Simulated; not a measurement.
# Electrostatic potential of Pd(110)-(3x1)-S, longbridge site

A slab of Pd(110)-(3x1)-S, longbridge site between vacuum on both sides (PBE, 16 × 8 k-points in the plane). The curve is the electrostatic potential energy of an electron, averaged over planes parallel to the surface; zero is the Fermi level.

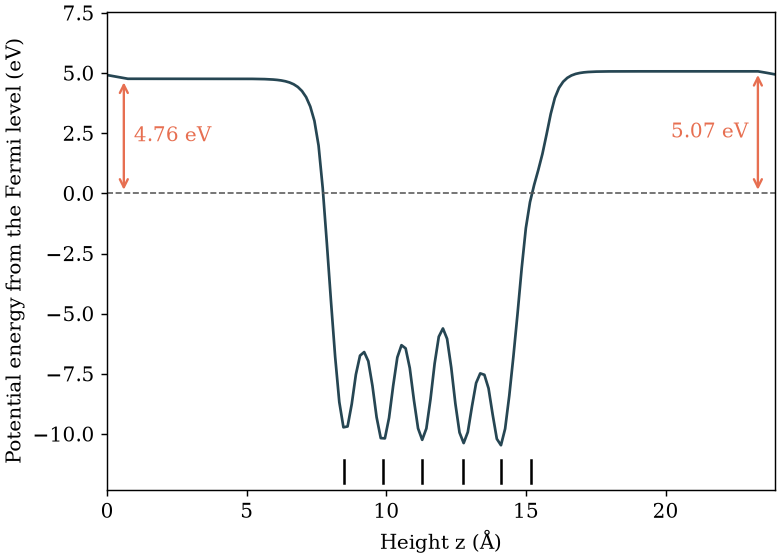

Away from the slab the potential is flat, and its height above the Fermi level is the work function: 5.07 eV on the upper face and 4.76 eV on the lower one. The difference of 0.31 eV is the step that the slab's dipole makes between its two sides. The kink at the cell's edge is the counter-step of the dipole correction. The ticks at the foot mark the six atomic layers, 6.7 Å from the first to the last. Near the atoms the curve depends on how their cores are smoothed; only its flat parts count here. With so few layers the work function can still change by about a tenth of an eV as the slab grows.

Unless a measurement is named, the values are calculated.

Measured cost: 5.3 min on 4 threads of Arm Neoverse V2, shared host (SCF and DOS, PBE, Pd15S, 16 atoms, k-mesh 16×8×1, cutoff 420 eV).
